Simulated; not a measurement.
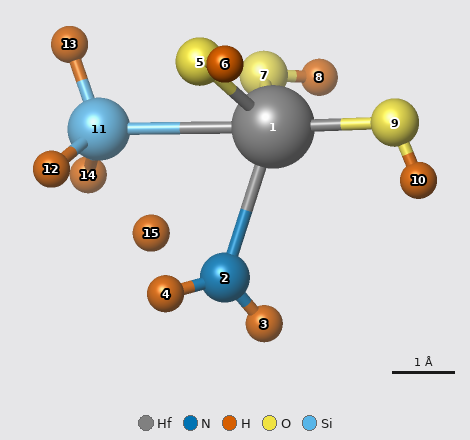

Figure 1. The starting structure (ball-and-stick view, seen at a tilt; atoms are numbered from 1 in the order of the input). Sticks mark near contacts. Bond lengths as drawn: Hf–N 2.56 Å, Hf–O 2.07 Å, Hf–Si 2.91 Å, H–N 1.06 Å, H–O 1.01 Å and H–Si 1.46 Å.

**Run report: HfSiNH₉O₃, geometry relaxation (part 1 of 2)**

- system: HfSiNH₉O₃
- method: RHF/def2-SVP

The input holds or restrains some coordinates. It belongs to a series of runs on one base structure; here: pulled along the bonds that form and break, towards end A. Figures and captions count atoms from 1; the log counts them from 0 in places.

**Input**
```yaml
crystal:
  periodic: [false, false, false]
  atoms:
    - { symbol: Hf, position_ang: [0.0, 0.0, 0.0] }
    - { symbol: "N", position_ang: [0.0, 0.0, 2.56] }
    - { symbol: H, position_ang: [-0.877, -0.2713, 3.09] }
    - { symbol: H, position_ang: [0.877, 0.2713, 3.09] }
    - { symbol: O, position_ang: [1.952, 0.0, -0.6893] }
    - { symbol: H, position_ang: [2.2684, -0.9521, -0.806] }
    - { symbol: O, position_ang: [-0.975, 1.6891, -0.6893] }
    - { symbol: H, position_ang: [-1.9328, 1.4584, -0.9117] }
    - { symbol: O, position_ang: [-0.975, -1.6891, -0.6893] }
    - { symbol: H, position_ang: [-1.4296, -2.1548, 0.0831] }
    - { symbol: Si, position_ang: [1.5261, 2.3015, 0.9176] }
    - { symbol: H, position_ang: [2.6492, 1.848, 1.7329] }
    - { symbol: H, position_ang: [2.0303, 3.0429, -0.2347] }
    - { symbol: H, position_ang: [0.6658, 3.1701, 1.7157] }
    - { symbol: H, position_ang: [0.7732, 1.1661, 2.2513] }
basis:
  gaussian: { orbitals: def2-SVP }
hamiltonian:
  xc: hf
relax:
  f_tol: 0.15
  max_steps: 25
  restrain:
    - { distance: [0, 10], at: 3.81, k: 30.0 }
    - { distance: [14, 1], at: 2.26, k: 30.0 }
    - { distance: [0, 1], at: 2.21, k: 30.0 }
    - { distance: [14, 10], at: 1.46, k: 30.0 }
```

Machine: 4 threads of Arm Neoverse V1, 24 GiB of memory available, shared host.

Launch command:
```bash
dft run input.yaml --threads 4 --pin off --max-ram 5120MiB --backend cpu --events-out ev --progress --plain --runs-dir out
```

**The program's output**
```
The last accepted step is kept in [file] (removed where the run ends without a failure and the disk answers)
Engine: dft, aarch64-unknown-linux-gnu
Functional definition: HF
  exchange = exact_x
  correlation = 0
1590 factors; integrals over basis functions are off by at most 3.2e-4 eV
mean field evaluation 1: about -16869.4711 eV, gradient 6.9e1 eV
mean field evaluation 2: about -16869.5821 eV, gradient 7.0e1 eV
mean field evaluation 4: about -16879.7652 eV, gradient 4.8e0 eV
mean field evaluation 8: about -16879.9187 eV, gradient 7.8e-1 eV
mean field -16879.92411043 eV, -620.3257694349 hartree, gradient 1.6e-5 eV, S^2 0.000000; 0 other end points of the search recorded, 0 dependent functions left out
the calculation of the forces begins
reference -16879.92411043 eV, -620.3257694349 hartree; 33, 33 occupied and 118, 118 virtual orbitals, 1590 factors
relax step   1: F+E_penalty+E_count = -16879.92411043 eV  Δ(F+E_penalty+E_count) = +0.000e0 eV  max|allowed force component| = 3.938e0 eV/Å  E_restraint = 27.24283783 eV  max|allowed force component, restraints' pulls added| = 2.752e1 eV/Å  Δτ_max = 0.0000 Å  (41 SCF iters, accepted)
  distance Hf 0 - Si 10 = 2.9100 Å
  distance H 14 - N 1 = 1.4328 Å
  distance Hf 0 - N 1 = 2.5600 Å
  distance H 14 - Si 10 = 1.9065 Å
these checks for a lower state are left out or cut short: starts, cluster_reference, orbital_swaps, neighbouring_geometries, increment
1590 factors; integrals over basis functions are off by at most 3.8e-4 eV
mean field evaluation 16: about -16878.5905 eV, gradient 2.3e2 eV
mean field -16880.53584917 eV, -620.3482504188 hartree, gradient 9.9e-6 eV, S^2 0.000000; 0 other end points of the search recorded, 0 dependent functions left out
[... from here on the field's lines of each further geometry are left out, up to the last ...]
relax step   2: F+E_penalty+E_count = -16880.53584917 eV  Δ(F+E_penalty+E_count) = -6.117e-1 eV  max|allowed force component| = 4.270e0 eV/Å  E_restraint = 12.91919326 eV  max|allowed force component, restraints' pulls added| = 1.940e1 eV/Å  Δτ_max = 0.2000 Å  (45 SCF iters, accepted)
relax step   3: F+E_penalty+E_count = -16881.40510745 eV  Δ(F+E_penalty+E_count) = -8.693e-1 eV  max|allowed force component| = 5.284e0 eV/Å  E_restraint = 4.70031491 eV  max|allowed force component, restraints' pulls added| = 8.645e0 eV/Å  Δτ_max = 0.1930 Å  (42 SCF iters, accepted)
relax step   4: F+E_penalty+E_count = -16883.19753508 eV  Δ(F+E_penalty+E_count) = -1.792e0 eV  max|allowed force component| = 4.511e0 eV/Å  E_restraint = 0.90390198 eV  max|allowed force component, restraints' pulls added| = 3.391e0 eV/Å  Δτ_max = 0.1949 Å  (43 SCF iters, accepted)
relax step   5: F+E_penalty+E_count = -16885.01569147 eV  Δ(F+E_penalty+E_count) = -1.818e0 eV  max|allowed force component| = 2.303e0 eV/Å  E_restraint = 0.24003209 eV  max|allowed force component, restraints' pulls added| = 2.121e0 eV/Å  Δτ_max = 0.1949 Å  (42 SCF iters, accepted)
relax step   6: F+E_penalty+E_count = -16886.00970273 eV  Δ(F+E_penalty+E_count) = -9.940e-1 eV  max|allowed force component| = 1.477e0 eV/Å  E_restraint = 0.10664947 eV  max|allowed force component, restraints' pulls added| = 9.870e-1 eV/Å  Δτ_max = 0.1975 Å  (37 SCF iters, accepted)
relax step   7: F+E_penalty+E_count = -16886.53714932 eV  Δ(F+E_penalty+E_count) = -5.274e-1 eV  max|allowed force component| = 1.496e0 eV/Å  E_restraint = 0.05910582 eV  max|allowed force component, restraints' pulls added| = 6.893e-1 eV/Å  Δτ_max = 0.1949 Å  (37 SCF iters, accepted)
relax step   8: F+E_penalty+E_count = -16886.77925840 eV  Δ(F+E_penalty+E_count) = -2.421e-1 eV  max|allowed force component| = 1.430e0 eV/Å  E_restraint = 0.05351636 eV  max|allowed force component, restraints' pulls added| = 6.930e-1 eV/Å  Δτ_max = 0.1940 Å  (37 SCF iters, accepted)
relax step   9: F+E_penalty+E_count = -16886.91653785 eV  Δ(F+E_penalty+E_count) = -1.373e-1 eV  max|allowed force component| = 1.492e0 eV/Å  E_restraint = 0.05095174 eV  max|allowed force component, restraints' pulls added| = 3.479e-1 eV/Å  Δτ_max = 0.2000 Å  (36 SCF iters, accepted)
relax step  10: F+E_penalty+E_count = -16886.96442632 eV  Δ(F+E_penalty+E_count) = -4.789e-2 eV  max|allowed force component| = 1.482e0 eV/Å  E_restraint = 0.04639034 eV  max|allowed force component, restraints' pulls added| = 2.444e-1 eV/Å  Δτ_max = 0.1998 Å  (37 SCF iters, accepted)
relax step  11: F+E_penalty+E_count = -16886.99349718 eV  Δ(F+E_penalty+E_count) = -2.907e-2 eV  max|allowed force component| = 1.690e0 eV/Å  E_restraint = 0.05181307 eV  max|allowed force component, restraints' pulls added| = 2.092e-1 eV/Å  Δτ_max = 0.1286 Å  (37 SCF iters, accepted)
relax step  12: F+E_penalty+E_count = -16886.95725339 eV  Δ(F+E_penalty+E_count) = +3.624e-2 eV  max|allowed force component| = 1.491e0 eV/Å  E_restraint = 0.04737516 eV  max|allowed force component, restraints' pulls added| = 1.217e0 eV/Å  Δτ_max = 0.1954 Å  (37 SCF iters, rejected (line search))
relax step  13: F+E_penalty+E_count = -16887.01021678 eV  Δ(F+E_penalty+E_count) = -1.672e-2 eV  max|allowed force component| = 1.600e0 eV/Å  E_restraint = 0.04876880 eV  max|allowed force component, restraints' pulls added| = 9.735e-2 eV/Å  Δτ_max = 0.0977 Å  (37 SCF iters, accepted)
relax step  14: F+E_penalty+E_count = -16887.01615849 eV  Δ(F+E_penalty+E_count) = -5.942e-3 eV  max|allowed force component| = 1.521e0 eV/Å  E_restraint = 0.04738750 eV  max|allowed force component, restraints' pulls added| = 4.664e-1 eV/Å  Δτ_max = 0.0970 Å  (37 SCF iters, accepted)
relax step  15: F+E_penalty+E_count = -16887.01245552 eV  Δ(F+E_penalty+E_count) = +3.703e-3 eV  max|allowed force component| = 1.676e0 eV/Å  E_restraint = 0.04304447 eV  max|allowed force component, restraints' pulls added| = 3.297e-1 eV/Å  Δτ_max = 0.0904 Å  (37 SCF iters, accepted)
relax step  16: F+E_penalty+E_count = -16887.01919892 eV  Δ(F+E_penalty+E_count) = -6.743e-3 eV  max|allowed force component| = 1.544e0 eV/Å  E_restraint = 0.04647576 eV  max|allowed force component, restraints' pulls added| = 1.618e-1 eV/Å  Δτ_max = 0.0742 Å  (36 SCF iters, accepted)
the calculation of the forces begins
reference -16887.02526708 eV, -620.5867321282 hartree; 33, 33 occupied and 118, 118 virtual orbitals, 1590 factors
relax step  17: F+E_penalty+E_count = -16887.02526708 eV  Δ(F+E_penalty+E_count) = -6.068e-3 eV  max|allowed force component| = 1.511e0 eV/Å  E_restraint = 0.04825190 eV  max|allowed force component, restraints' pulls added| = 1.843e-2 eV/Å  Δτ_max = 0.0258 Å  (38 SCF iters, accepted)
```

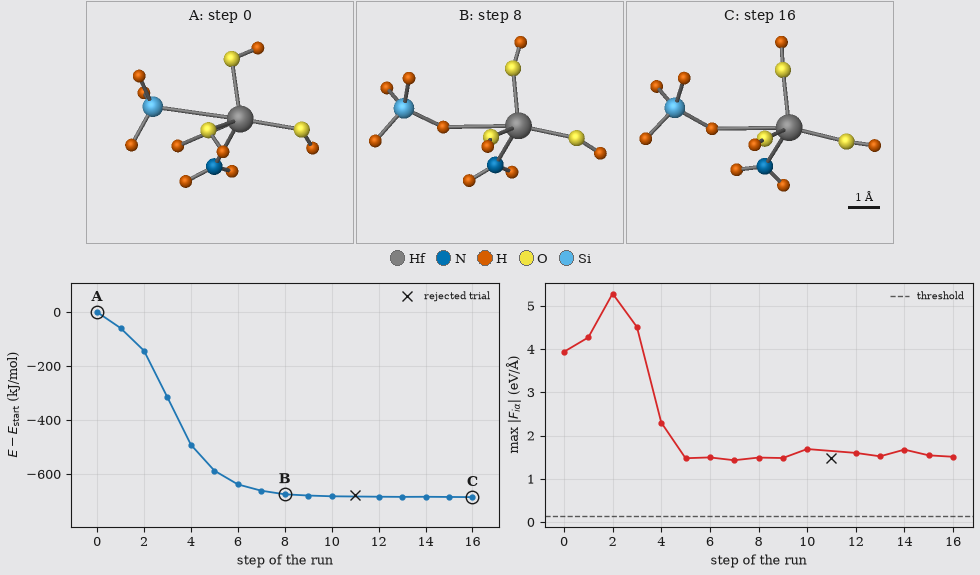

Figure 2. Frames of the restrained relaxation (ball-and-stick view, seen at a tilt) above the curves, on which the letters mark them (the first geometry is step 0 here and step 1 in the log).

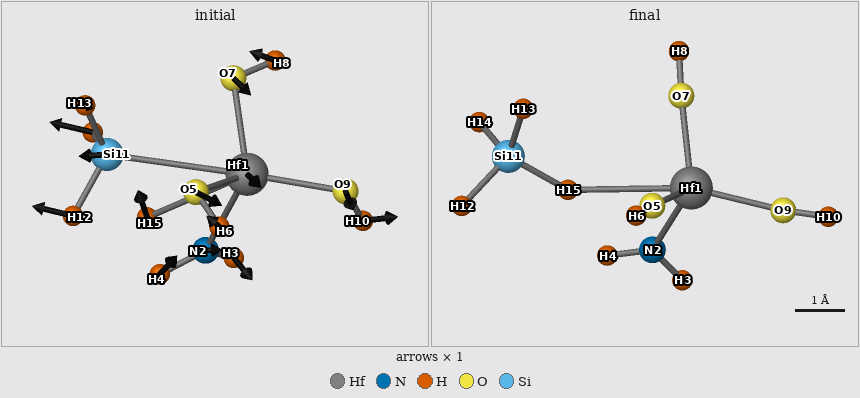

Figure 3. Before (left) and after (right) the restrained relaxation, at one scale (ball-and-stick view, seen at a tilt). The black arrows give the displacements, at true length. The largest move after the best rigid fit is that of H14, 0.92 Å. By element the largest moves are H 0.92 Å, O 0.65 Å, Si 0.62 Å, Hf 0.46 Å, N 0.36 Å. Distances before and after: Hf1–Si11 2.910 → 3.812 Å, Si11–H15 1.907 → 1.470 Å, Hf1–N2 2.560 → 2.159 Å, Hf1–O5 2.070 → 1.945 Å. New bonds form: Si11–H15 (1.91 → 1.47 Å). Bonds break: Hf1–Si11 (2.91 → 3.81 Å). Among the angles that change: Hf1–O7–H8 109.5° → 176.6°, Hf1–O5–H6 109.5° → 176.1°, Hf1–O9–H10 109.5° → 172.2°. The energy falls by 685.2 kJ/mol in 16 geometry steps. Largest force component: 3.9 eV/Å at the start, 1.5 eV/Å at the end. The line search rejected the trial step at point 11 (counted from 0) and went back. (Atoms are counted from 1 in the order of the input.)

```
  distance Hf 0 - Si 10 = 3.8116 Å
  distance H 14 - N 1 = 2.2817 Å
  distance Hf 0 - N 1 = 2.1586 Å
  distance H 14 - Si 10 = 1.4699 Å
1590 factors; integrals over basis functions are off by at most 6.9e-4 eV
mean field -16887.02526708 eV, -620.5867321282 hartree, gradient 1.0e-5 eV, S^2 0.000000; 1 other end points of the search recorded, 0 dependent functions left out
the calculation of the forces begins
reference -16887.02526708 eV, -620.5867321282 hartree; 33, 33 occupied and 118, 118 virtual orbitals, 1590 factors
Total energy: -16887.02526708 eV, -620.5867321282 hartree
Atom 0 at    -0.210811    -0.333333     0.223718 Å, force    -0.024419     0.009168     1.510667 eV/Å
Atom 1 at    -0.183811    -0.253560     2.380629 Å, force    -0.357758    -0.580856    -1.336197 eV/Å
Atom 2 at    -0.654421    -0.966080     2.913623 Å, force     0.000706     0.001529     0.002645 eV/Å
Atom 3 at     0.229110     0.390400     3.024174 Å, force     0.007612     0.013886     0.016070 eV/Å
Atom 4 at     1.572592    -0.491249    -0.535756 Å, force     0.011287     0.002849     0.001082 eV/Å
Atom 5 at     2.417982    -0.627556    -0.917001 Å, force     0.000935    -0.001868    -0.000533 eV/Å
Atom 6 at    -1.099354     1.207039    -0.562771 Å, force     0.002106     0.007764     0.002584 eV/Å
Atom 7 at    -1.574985     1.920296    -0.941731 Å, force    -0.001368    -0.000583    -0.001485 eV/Å
Atom 8 at    -1.229539    -1.935192    -0.156100 Å, force     0.002563     0.002004     0.014300 eV/Å
Atom 9 at    -1.709370    -2.680531    -0.462456 Å, force     0.005954     0.006483    -0.001814 eV/Å
Atom 10 at     1.798128     2.728008     1.282322 Å, force     0.188101     0.276509    -0.054974 eV/Å
Atom 11 at     3.153549     2.549791     1.853125 Å, force    -0.004142    -0.002131    -0.002395 eV/Å
Atom 12 at     1.894122     2.910297    -0.181286 Å, force     0.001754     0.003741     0.000165 eV/Å
Atom 13 at     1.158621     3.917913     1.890926 Å, force     0.001192    -0.003814    -0.000218 eV/Å
Atom 14 at     0.990787     1.543858     1.608882 Å, force     0.165478     0.265319    -0.149897 eV/Å
Dipole moment:    -0.007552    -0.012067    -0.190243 e Å
```

**Trajectory as extended XYZ (Å, eV, eV/Å), 15 of the 17 frames kept, from step=1 to step=17**
```
15
Properties=species:S:1:pos:R:3:forces:R:3 step=1 energy=-16879.92411
Hf    0.0000    0.0000    0.0000    1.8712   2.6718   0.7508
N     0.0000    0.0000    2.5600    1.0795   0.3921  -1.7460
H    -0.8770   -0.2713    3.0900    2.2306   1.4243  -0.0577
H     0.8770    0.2713    3.0900   -1.7532  -2.5479   0.6841
O     1.9520    0.0000   -0.6893   -1.4286  -3.9382   0.0920
H     2.2684   -0.9521   -0.8060   -0.5186   2.7812  -0.0060
O    -0.9750    1.6891   -0.6893   -2.4430  -3.3597   0.0028
H    -1.9328    1.4584   -0.9117    2.6228   1.0972   0.3710
O    -0.9750   -1.6891   -0.6893   -0.6710  -0.0005   3.5492
H    -1.4296   -2.1548    0.0831    1.0891   0.8354  -2.5855
Si    1.5261    2.3015    0.9176   -0.2130  -0.2709   0.8975
H     2.6492    1.8480    1.7329    1.0861   0.5355   0.5712
H     2.0303    3.0429   -0.2347   -0.0476  -0.1251  -0.4964
H     0.6658    3.1701    1.7157    0.1160   1.1603   0.5178
H     0.7732    1.1661    2.2513   -3.0202  -0.6557  -2.5449
15
Properties=species:S:1:pos:R:3:forces:R:3 step=2 energy=-16880.53585
Hf   -0.0711   -0.1090    0.0279    2.8789   4.0615   2.1253
N    -0.0332   -0.0954    2.5030    0.6270  -0.4725  -0.7066
H    -0.8698   -0.2633    3.0917    1.3807   0.2034  -0.2659
H     0.8436    0.2414    3.0797   -3.1224  -1.9622  -1.2114
O     1.9242   -0.0261   -0.6833   -2.3861  -2.6268   0.6707
H     2.2683   -0.9389   -0.8081   -0.2109   1.7999  -0.0030
O    -0.9828    1.6520   -0.6832   -1.0986  -3.4167   0.5138
H    -1.9212    1.4662   -0.9116    1.6341   0.8579   0.2165
O    -0.9821   -1.6950   -0.6717   -0.8151  -0.5420   1.9185
H    -1.4268   -2.1550    0.0702    0.4265   0.0809  -1.5540
Si    1.5928    2.4021    1.0211   -0.4504  -0.8108   1.2202
H     2.6722    1.8514    1.7488    2.2596   0.7287   0.8416
H     2.0302    3.0422   -0.2364   -0.4725  -0.6852  -0.3260
H     0.6604    3.1922    1.7309   -0.2037   2.3258   0.8307
H     0.8480    1.3153    2.1412   -0.4471   0.4580  -4.2704
```

Timing: the run behind this (15 atoms in its input) took 38 s of wall time on 4 threads of Arm Neoverse V1. The machine was shared, so the time is rough. The program was a development build.
